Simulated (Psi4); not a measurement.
## Run report: C₂H₆Al, single-point calculation

- system: C₂H₆Al, multiplicity 2, SMILES [CH2][AlH][CH3]
- method: PBE/def2-TZVP, UKS (Psi4 1.11)

The geometry comes from this level: PBE0-D4/def2-TZVP.

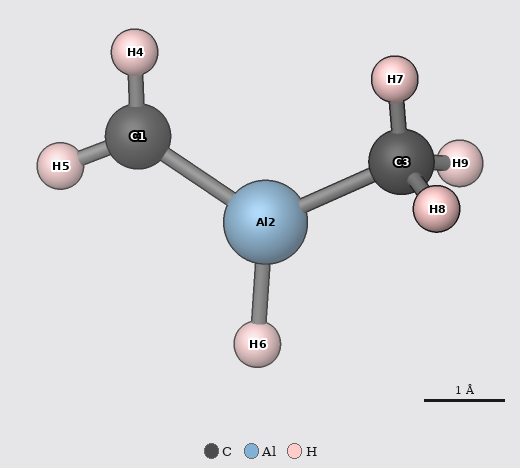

Fig. 1: The input geometry (ball-and-stick view, seen at a tilt; atoms are numbered from 1 in the order of the input). Sticks mark near contacts.

## The input (job.py)
```python
import psi4

psi4.set_memory(1600000000)
psi4.set_num_threads(1)
psi4.core.set_output_file('c2h6al.out', False)

m = psi4.geometry("""
0 2
C     -1.001700     0.881800    -1.329500
Al     0.228900     0.665000     0.139600
C      0.616200    -1.098800     0.880100
H     -1.528100     0.061200    -1.816400
H     -1.257300     1.842300    -1.775500
H      0.918900     1.966700     0.740100
H      0.137400    -1.910400     0.327000
H      1.694000    -1.291300     0.896200
H      0.280100    -1.162700     1.921100
units angstrom
symmetry c1
""")

psi4.set_options({
    'basis': 'def2-TZVP',
    'reference': 'uks',
    'scf_type': 'df',
})

result = psi4.energy('pbe', molecule=m)
print(f'total energy {result:.8f} hartree = {result * 27.211386:.5f} eV')
for k, v in sorted(psi4.core.scalar_variables().items()):
    print(f'{k:45s} {v:18.10f}')
```

Run on 1 thread of Intel Xeon @ 2.90GHz (Ice Lake), 192 GiB of memory available, shared host.

Launch command:
```bash
python job.py
```

## Output
```
=> Loading Basis Set <=

    Name: DEF2-TZVP
    Role: ORBITAL
    Keyword: BASIS

         ---------------------------------------------------------
                                   SCF
                              UKS Reference
                        1 Threads,   1525 MiB Core
         ---------------------------------------------------------

  ==> Geometry <==

    Molecular point group: c1
    Full point group: C1

    Geometry (in Angstrom), charge = 0, multiplicity = 2:

       Center              X                  Y                   Z               Mass
    ------------   -----------------  -----------------  -----------------  -----------------
         C           -1.033210414227     0.621567678861    -1.306153977177    12.000000000000
         AL           0.197389585773     0.404767678861     0.162946022823    26.981538530000
         C            0.584689585773    -1.359032321139     0.903446022823    12.000000000000
         H           -1.559610414227    -0.199032321139    -1.793053977177     1.007825032230
         H           -1.288810414227     1.582067678861    -1.752153977177     1.007825032230
         H            0.887389585773     1.706467678861     0.763446022823     1.007825032230
         H            0.105889585773    -2.170632321139     0.350346022823     1.007825032230
         H            1.662489585773    -1.551532321139     0.919546022823     1.007825032230
         H            0.248589585773    -1.422932321139     1.944446022823     1.007825032230

  Running in c1 symmetry.

  Rotational constants: A =      0.75163  B =      0.18033  C =      0.14942 [cm^-1]
  Rotational constants: A =  22533.36260  B =   5406.09455  C =   4479.46150 [MHz]
  Nuclear repulsion =   89.004141447042912

  Charge       = 0
  Multiplicity = 2
  Electrons    = 31
  Nalpha       = 16
  Nbeta        = 15

  ==> Algorithm <==

  SCF Algorithm Type is DF.
  DIIS enabled.
  MOM disabled.
  Fractional occupation disabled.
  Guess Type is SAD.
  Energy threshold   = 1.00e-06
  Density threshold  = 1.00e-06
  Integral threshold = 1.00e-12

  ==> Primary Basis <==

  Basis Set: DEF2-TZVP
    Blend: DEF2-TZVP
    Number of shells: 59
    Number of basis functions: 135
    Number of Cartesian functions: 150
    Spherical Harmonics?: true
    Max angular momentum: 3

  ==> DFT Potential <==

   => LibXC <=

    Version 7.1.2

   => Composite Functional: PBE <=

    PBE GGA Exchange-Correlation Functional

    Deriv               =              1
    GGA                 =           TRUE
    Meta                =          FALSE

    Exchange Hybrid     =          FALSE
    MP2 Hybrid          =          FALSE

   => Exchange Functionals <=

    1.0000     XC_GGA_X_PBE

   => Correlation Functionals <=

    1.0000     XC_GGA_C_PBE

   => LibXC Density Thresholds  <==

    XC_GGA_C_PBE:  1.00E-12
    XC_GGA_X_PBE:  1.00E-15

   => Molecular Quadrature <=

    Radial Scheme          =       TREUTLER
    Pruning Scheme         =           NONE
    Nuclear Scheme         =       TREUTLER

    Blocking Scheme        =         OCTREE
    BS radius alpha        =              1
    Pruning alpha          =              1
    Radial Points          =             75
    Spherical Points       =            302
    Total Points           =         195807
    Total Blocks           =           1500
    Max Points             =            256
    Max Functions          =            133
    Weights Tolerance      =       1.00E-15

   => Loading Basis Set <=

    Name: (DEF2-TZVP AUX)
    Role: JKFIT
    Keyword: DF_BASIS_SCF

  ==> Integral Setup <==

  DFHelper Memory: AOs need 0.056 GiB; user supplied 0.537 GiB.
  SCF_SUBTYPE=INCORE selected. In-core MEM_DF algorithm will be used.
  Using in-core AOs.

  ==> MemDFJK: Density-Fitted J/K Matrices <==

    J tasked:                   Yes
    K tasked:                    No
    wK tasked:                   No
    Memory [MiB]:               550
    Algorithm:                 Core
    Schwarz Cutoff:           1E-12
    Mask sparsity (%):       1.7339
    Fitting Condition:        1E-10

   => Auxiliary Basis Set <=

  Basis Set: (DEF2-TZVP AUX)
    Blend: DEF2-UNIVERSAL-JKFIT
    Number of shells: 124
    Number of basis functions: 386
    Number of Cartesian functions: 453
    Spherical Harmonics?: true
    Max angular momentum: 4

  Cached 100.0% of DFT collocation blocks in 0.580 [GiB].

  Minimum eigenvalue in the overlap matrix is 1.5963533157E-03.
  Reciprocal condition number of the overlap matrix is 2.2731020308E-04.
    Using symmetric orthogonalization.

  ==> Pre-Iterations <==

  SCF Guess: Superposition of Atomic Densities via on-the-fly atomic UHF (no occupation information).

   -------------------------
    Irrep   Nso     Nmo
   -------------------------
     A        135     135
   -------------------------
    Total     135     135
   -------------------------

  ==> Iterations <==

                           Total Energy        Delta E     RMS |[F,P]|

   @DF-UKS iter SAD:  -321.15470209620167   -3.21155e+02   0.00000e+00
   @DF-UKS iter   1:  -321.31323588299784   -1.58534e-01   8.44771e-03 DIIS/ADIIS
   @DF-UKS iter   2:  -320.06836029716675    1.24488e+00   1.12932e-02 DIIS/ADIIS
   @DF-UKS iter   3:  -321.93359923220663   -1.86524e+00   1.51343e-03 DIIS/ADIIS
   @DF-UKS iter   4:  -321.96114419199324   -2.75450e-02   5.34956e-04 DIIS/ADIIS
   @DF-UKS iter   5:  -321.96439677257843   -3.25258e-03   2.19418e-04 DIIS/ADIIS
   @DF-UKS iter   6:  -321.96480570740209   -4.08935e-04   8.49124e-05 DIIS
   @DF-UKS iter   7:  -321.96488433546267   -7.86281e-05   1.80417e-05 DIIS
   @DF-UKS iter   8:  -321.96488809852616   -3.76306e-06   3.01327e-06 DIIS
   @DF-UKS iter   9:  -321.96488821923316   -1.20707e-07   6.53191e-07 DIIS
  Energy and wave function converged.

  ==> Post-Iterations <==

   Electrons on quadrature grid:
      Nalpha   =   16.0000031870 ; deviation = 3.187e-06
      Nbeta    =   15.0000009827 ; deviation = 9.827e-07
      Ntotal   =   31.0000041697 ; deviation = 4.170e-06

   @Spin Contamination Metric:   3.098505819E-03
   @S^2 Expected:                7.500000000E-01
   @S^2 Observed:                7.530985058E-01
   @S   Expected:                5.000000000E-01
   @S   Observed:                5.000000000E-01

    Orbital Energies [Eh]
    ---------------------

    Alpha Occupied:

       1A    -55.342713     2A     -9.893444     3A     -9.852328
       4A     -3.905248     5A     -2.514243     6A     -2.503875
       7A     -2.503114     8A     -0.611263     9A     -0.599749
      10A     -0.367952    11A     -0.354581    12A     -0.346746
      13A     -0.346519    14A     -0.264851    15A     -0.243281
      16A     -0.214989

    Alpha Virtual:

      17A     -0.045407    18A     -0.006961    19A      0.018873
      20A      0.058992    21A      0.070989    22A      0.082302
      23A      0.087395    24A      0.091138    25A      0.116195
      26A      0.135339    27A      0.148994    28A      0.177777
      29A      0.187505    30A      0.195772    31A      0.198533
      32A      0.214432    33A      0.225565    34A      0.244371
      35A      0.254324    36A      0.267177    37A      0.306649
      38A      0.338554    39A      0.355059    40A      0.393980
      41A      0.404531    42A      0.419168    43A      0.423535
      44A      0.439805    45A      0.454729    46A      0.476933
      47A      0.534134    48A      0.542054    49A      0.587904
      50A      0.659533    51A      0.671986    52A      0.717547
      53A      0.727245    54A      0.750914    55A      0.756935
      56A      0.773851    57A      0.788667    58A      0.802017
      59A      0.855782    60A      0.869169    61A      0.909620
      62A      0.952172    63A      0.968175    64A      1.020193
      65A      1.035823    66A      1.059734    67A      1.098899
      68A      1.110243    69A      1.143337    70A      1.182606
      71A      1.402738    72A      1.428285    73A      1.444422
      74A      1.484812    75A      1.508911    76A      1.515697
      77A      1.527394    78A      1.716292    79A      1.727105
      80A      1.769727    81A      1.785009    82A      1.796956
      83A      1.817327    84A      1.849044    85A      1.853248
      86A      1.961018    87A      1.976740    88A      2.004733
      89A      2.015808    90A      2.065271    91A      2.122399
      92A      2.180556    93A      2.233380    94A      2.290291
      95A      2.318625    96A      2.337813    97A      2.365483
      98A      2.465116    99A      2.494200   100A      2.512031
     101A      2.543891   102A      2.563759   103A      2.678155
     104A      2.724860   105A      2.729569   106A      2.817342
     107A      2.895261   108A      2.938165   109A      3.011245
     110A      3.044169   111A      3.080378   112A      3.117005
     113A      3.123039   114A      3.149013   115A      3.182127
     116A      3.205129   117A      3.250140   118A      3.263688
     119A      3.304939   120A      3.376134   121A      3.397182
     122A      3.460874   123A      3.480101   124A      3.521074
     125A      4.094989   126A      4.158160   127A      4.167618
     128A      4.213975   129A      4.262728   130A      7.872143
     131A      9.052874   132A      9.246249   133A      9.449114
     134A     21.693329   135A     21.921914

    Beta Occupied:

       1A    -55.342541     2A     -9.882062     3A     -9.852379
       4A     -3.904960     5A     -2.513324     6A     -2.503826
       7A     -2.503033     8A     -0.609517     9A     -0.570687
      10A     -0.360445    11A     -0.348459    12A     -0.346195
      13A     -0.345737    14A     -0.255829    15A     -0.243116

    Beta Virtual:

      16A     -0.142842    17A     -0.024780    18A      0.000099
      19A      0.024302    20A      0.063615    21A      0.073056
      22A      0.084290    23A      0.090572    24A      0.092991
      25A      0.120952    26A      0.141654    27A      0.154301
      28A      0.187788    29A      0.198129    30A      0.204535
      31A      0.210391    32A      0.219167    33A      0.230155
      34A      0.256670    35A      0.270205    36A      0.283251
      37A      0.315767    38A      0.345156    39A      0.366496
      40A      0.396691    41A      0.410092    42A      0.424403
      43A      0.425120    44A      0.445396    45A      0.469004
      46A      0.484384    47A      0.539111    48A      0.567058
      49A      0.589734    50A      0.676532    51A      0.681471
      52A      0.727339    53A      0.732945    54A      0.755820
      55A      0.767062    56A      0.777029    57A      0.803174
      58A      0.813599    59A      0.859991    60A      0.878526
      61A      0.917710    62A      0.961699    63A      0.974946
      64A      1.032633    65A      1.052583    66A      1.065101
      67A      1.114954    68A      1.117964    69A      1.157183
      70A      1.193127    71A      1.425545    72A      1.444178
      73A      1.470738    74A      1.506510    75A      1.515082
      76A      1.521857    77A      1.533058    78A      1.722418
      79A      1.733176    80A      1.785046    81A      1.792670
      82A      1.806904    83A      1.819132    84A      1.859930
      85A      1.865702    86A      1.965204    87A      1.982004
      88A      2.007044    89A      2.017660    90A      2.072338
      91A      2.129854    92A      2.188048    93A      2.237577
      94A      2.299676    95A      2.319679    96A      2.349360
      97A      2.368845    98A      2.468572    99A      2.497265
     100A      2.512334   101A      2.544387   102A      2.576774
     103A      2.705457   104A      2.731405   105A      2.774816
     106A      2.822443   107A      2.962508   108A      2.978586
     109A      3.049151   110A      3.077036   111A      3.081537
     112A      3.120727   113A      3.164684   114A      3.183108
     115A      3.198888   116A      3.218101   117A      3.259590
     118A      3.279016   119A      3.315090   120A      3.400370
     121A      3.419307   122A      3.463482   123A      3.480523
     124A      3.523716   125A      4.112118   126A      4.158606
     127A      4.167984   128A      4.236431   129A      4.263480
     130A      7.874052   131A      9.054466   132A      9.246417
     133A      9.449363   134A     21.709168   135A     21.921922

    Final Occupation by Irrep:
              A
    DOCC [    15 ]
    SOCC [     1 ]
    NA   [    16 ]
    NB   [    15 ]

  @DF-UKS Final Energy:  -321.96488821923316

   => Energetics <=

    Nuclear Repulsion Energy =             89.0041414470429118
    One-Electron Energy =                -620.0994562994690114
    Two-Electron Energy =                 240.5813067009059125
    DFT Exchange-Correlation Energy =     -31.4508800677129337
    Empirical Dispersion Energy =           0.0000000000000000
    VV10 Nonlocal Energy =                  0.0000000000000000
    Total Energy =                       -321.9648882192331598

  UHF NO Occupations:
  HONO-2 :   14  A 1.9997899
  HONO-1 :   15  A 1.9989071
  HONO-0 :   16  A 1.0000000
  LUNO+0 :   17  A 0.0010929
  LUNO+1 :   18  A 0.0002101
  LUNO+2 :   19  A 0.0001909
  LUNO+3 :   20  A 0.0000473

Computation Completed

Properties will be evaluated at   0.000000,   0.000000,   0.000000 [a0]

Properties computed using the SCF density matrix

 Multipole Moments:

 ------------------------------------------------------------------------------------
     Multipole            Electronic (a.u.)      Nuclear  (a.u.)        Total (a.u.)
 ------------------------------------------------------------------------------------

 L = 1.  Multiply by 2.5417464519 to convert [e a0] to [Debye]
 Dipole X            :         -0.0440359           -0.1306232           -0.1746591
 Dipole Y            :          2.0842498           -2.3024460           -0.2181963
 Dipole Z            :         -0.4229291            0.2544076           -0.1685215
 Magnitude           :                                                    0.3263662

 ------------------------------------------------------------------------------------

	total time  =         15 seconds =       0.25 minutes
```

## Standard output
```
total energy -321.96488822 hartree = -8761.11085 eV
CURRENT ENERGY                                   -321.9648882192
CURRENT REFERENCE ENERGY                         -321.9648882192
DD SOLVATION ENERGY                                 0.0000000000
DFT FUNCTIONAL TOTAL ENERGY                      -321.9648882192
DFT TOTAL ENERGY                                 -321.9648882192
DFT VV10 ENERGY                                     0.0000000000
DFT XC ENERGY                                     -31.4508800677
GRID ELECTRONS ALPHA                               16.0000031870
GRID ELECTRONS BETA                                15.0000009827
GRID ELECTRONS TOTAL                               31.0000041697
NUCLEAR REPULSION ENERGY                           89.0041414470
ONE-ELECTRON ENERGY                              -620.0994562995
PCM POLARIZATION ENERGY                             0.0000000000
PE ENERGY                                           0.0000000000
SCF ITERATION ENERGY                             -321.9648882192
SCF ITERATIONS                                      9.0000000000
SCF TOTAL ENERGY                                 -321.9648882192
TWO-ELECTRON ENERGY                               240.5813067009
XC GRID RADIAL POINTS                              75.0000000000
XC GRID SPHERICAL POINTS                          302.0000000000
XC GRID TOTAL POINTS                           195807.0000000000
```

## Key numbers

```tsv
quantity	value
outcome	converged
total energy	−321.964888 hartree
basis functions	135
⟨S²⟩	0.753
dipole moment	0.83 D
wall time	17 s
peak memory	0.86 GiB
```
